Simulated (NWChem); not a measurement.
# Single-point calculation, with input and output: ZnNH₃O (part 1 of 2)

The run: single-point calculation of ZnNH₃O. Method and program: r2SCAN/STO-3G, RKS (NWChem 7.3.0).

The run did not end well.

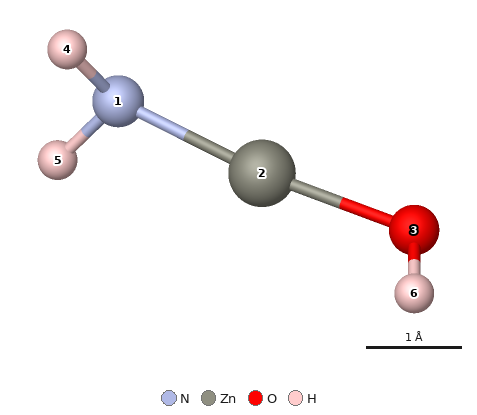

Figure 1. The structure as given in the input (ball-and-stick view, seen at a tilt; atoms are numbered from 1 in the order of the input). Sticks mark near contacts. Bond lengths as drawn: H–N 1.01 Å, H–O 0.96 Å, N–Zn 1.81 Å and O–Zn 1.77 Å.

### Input
```
start mymol
title "H3NOZn r2SCAN"
memory stack 880 mb heap 220 mb global 1100 mb

geometry units atomic noautosym nocenter noautoz
  N  -1.93938813  0.18953953 -1.90102669
  Zn  0.60512810 -0.42821194  0.29880349
  O   3.16476214 -1.42674322  2.21063942
  H  -1.73303003  1.72928838 -3.01218565
  H  -3.69853418  0.23905035 -1.15817535
  H   3.60109990 -0.30292310  3.56198257
end

basis "ao basis" spherical bse
  * library STO-3G
end

dft
  xc r2scan
  grid fine
  convergence energy 1e-08
  iterations 100
  mulliken
  noprint "final vectors analysis"
end

task dft
```

Launch command:
```bash
nwchem mymol.nw > mymol.out
```

### What the program printed
```
Northwest Computational Chemistry Package (NWChem) 7.3.0
             --------------------------------------------------------

           Job information
           ---------------

    nwchem branch   = 7.3.0
    use scalapack   = T
    input           = mymol.nw
    prefix          = mymol.
    data base       = ./mymol.db
    status          = startup
    nproc           =        1

           Memory information
           ------------------

    heap     =     28835840 doubles =      220.0 Mbytes
    stack    =    115343357 doubles =      880.0 Mbytes
    global   =    144179200 doubles =     1100.0 Mbytes (distinct from heap & stack)
    total    =    288358397 doubles =     2200.0 Mbytes
    verify   = yes
    hardfail = no

           Directory information
           ---------------------

  0 permanent = .
  0 scratch   = .

                                NWChem Input Module
                                -------------------

                                   H3NOZn r2SCAN
                                   -------------

                             Geometry "geometry" -> ""
                             -------------------------

 Output coordinates in a.u. (scale by  1.000000000 to convert to a.u.)

  No.       Tag          Charge          X              Y              Z
 ---- ---------------- ---------- -------------- -------------- --------------
    1 N                    7.0000    -1.93938813     0.18953953    -1.90102669
    2 Zn                  30.0000     0.60512810    -0.42821194     0.29880349
    3 O                    8.0000     3.16476214    -1.42674322     2.21063942
    4 H                    1.0000    -1.73303003     1.72928838    -3.01218565
    5 H                    1.0000    -3.69853418     0.23905035    -1.15817535
    6 H                    1.0000     3.60109990    -0.30292310     3.56198257

      Atomic Mass
      -----------

      N                 14.003070
      Zn                63.929100
      O                 15.994910
      H                  1.007825

 Effective nuclear repulsion energy (a.u.)     176.4817323769

            Nuclear Dipole moment (a.u.)
            ----------------------------
        X                 Y               Z
 ---------------- ---------------- ----------------
    28.0657589000   -21.2681116200    12.7336548000

            XYZ format geometry
            -------------------
     6
 geometry
 N                    -1.02628008     0.10030001    -1.00598007
 Zn                    0.32022002    -0.22660002     0.15812001
 O                     1.67472012    -0.75500005     1.16982009
 H                    -0.91708006     0.91510007    -1.59398012
 H                    -1.95718014     0.12650001    -0.61288005
 H                     1.90562014    -0.16030001     1.88492014

 ==============================================================================
                                internuclear distances
 ------------------------------------------------------------------------------
       center one      |      center two      | atomic units |       a.u.
 ------------------------------------------------------------------------------
    2 Zn               |   1 N                |     3.41986  |     3.41986
    3 O                |   2 Zn               |     3.34722  |     3.34722
    4 H                |   1 N                |     1.91000  |     1.91000
    5 H                |   1 N                |     1.91020  |     1.91020
    6 H                |   3 O                |     1.81094  |     1.81094
 ------------------------------------------------------------------------------
                         number of included internuclear distances:          5
 ==============================================================================

 ==============================================================================
                                 internuclear angles
 ------------------------------------------------------------------------------
        center 1       |       center 2       |       center 3       |  degrees
 ------------------------------------------------------------------------------
    2 Zn               |   1 N                |   4 H                |   116.07
    2 Zn               |   1 N                |   5 H                |   116.09
    4 H                |   1 N                |   5 H                |   107.75
    1 N                |   2 Zn               |   3 O                |   172.00
    2 Zn               |   3 O                |   6 H                |   115.17
 ------------------------------------------------------------------------------
                            number of included internuclear angles:          5
 ==============================================================================

 Summary of "ao basis" -> "" (spherical)
 ------------------------------------------------------------------------------
       Tag                 Description            Shells   Functions and Types
 ---------------- ------------------------------  ------  ---------------------
 *                           STO-3G                   on all atoms

                                 NWChem DFT Module
                                 -----------------

                                   H3NOZn r2SCAN

                      Basis "ao basis" -> "ao basis" (spherical)
                      -----
  [basis functions not shown]

 Summary of "ao basis" -> "ao basis" (spherical)
 ------------------------------------------------------------------------------
       Tag                 Description            Shells   Functions and Types
 ---------------- ------------------------------  ------  ---------------------
 N                           STO-3G                  3        5   2s1p
 Zn                          STO-3G                  8       18   4s3p1d
 O                           STO-3G                  3        5   2s1p
 H                           STO-3G                  1        1   1s

 Summary of "ao basis" -> "ao basis" (spherical)
 ------------------------------------------------------------------------------
       Tag                 Description            Shells   Functions and Types
 ---------------- ------------------------------  ------  ---------------------
 N                           STO-3G                  3        5   2s1p
 Zn                          STO-3G                  8       18   4s3p1d
 O                           STO-3G                  3        5   2s1p
 H                           STO-3G                  1        1   1s

  Caching 1-el integrals
  itol2e modified to match energy
  convergence criterion.
  tol_rho modified to match energy
  convergence criterion.

            General Information
            -------------------
          SCF calculation type: DFT
          Wavefunction type:  closed shell.
          No. of atoms     :     6
          No. of electrons :    48
           Alpha electrons :    24
            Beta electrons :    24
          Charge           :     0
          Spin multiplicity:     1
          Use of symmetry is: off; symmetry adaption is: off
          Maximum number of iterations: 100
          AO basis - number of functions:    31
                     number of shells:    17
          Convergence on energy requested:  1.00D-08
          Convergence on density requested:  1.00D-05
          Convergence on gradient requested:  5.00D-04

              XC Information
              --------------
                      r^2SCAN Method XC Functional
               r^2SCAN metaGGA Exchange Functional  1.000
                     r^2SCAN Correlation Potential  1.000

             Grid Information
             ----------------
          Grid used for XC integration:  fine
          Radial quadrature: Mura-Knowles
          Angular quadrature: Lebedev.
          Tag              B.-S. Rad. Rad. Pts. Rad. Cut. Ang. Pts.
          ---              ---------- --------- --------- ---------
          N                   0.65       70          11.0       590
          Zn                  1.35      140           8.0       974
          O                   0.60       70          11.0       590
          H                   0.35       60          11.0       590
          Grid pruning is: on
          Number of quadrature shells:   460
          Spatial weights used:  Erf1

          Convergence Information
          -----------------------
          Convergence aids based upon iterative change in
          total energy or number of iterations.
          Levelshifting, if invoked, occurs when the
          HOMO/LUMO gap drops below (HL_TOL):  1.00D-02
          DIIS, if invoked, will attempt to extrapolate
          using up to (NFOCK): 10 stored Fock matrices.

                    Damping( 0%)  Levelshifting(0.5)       DIIS
                  --------------- ------------------- ---------------
          dE  on:    start            ASAP                start
          dE off:    2 iters        100 iters           100 iters

      Screening Tolerance Information
      -------------------------------
          Density screening/tol_rho:  1.00D-11
          AO Gaussian exp screening on grid/accAOfunc:  18
          CD Gaussian exp screening on grid/accCDfunc:  20
          XC Gaussian exp screening on grid/accXCfunc:  20
          Schwarz screening/accCoul:  1.00D-09

      Superposition of Atomic Density Guess
      -------------------------------------

 Sum of atomic energies:       -1885.32781130

      Non-variational initial energy
      ------------------------------

 Total energy =   -1885.439628
 1-e energy   =   -3017.695282
 2-e energy   =     955.773921
 HOMO         =       0.583867
 LUMO         =       0.594607

   Time after variat. SCF:      0.1

     ---------------------------------------------
      Total Density - Mulliken Population Analysis
     ---------------------------------------------
```

The NWChem run behind this (6 atoms in its input) lasted 27 s of wall time on one thread of Intel Xeon 6975P-C (Granite Rapids). The host was shared, so the time is rough.
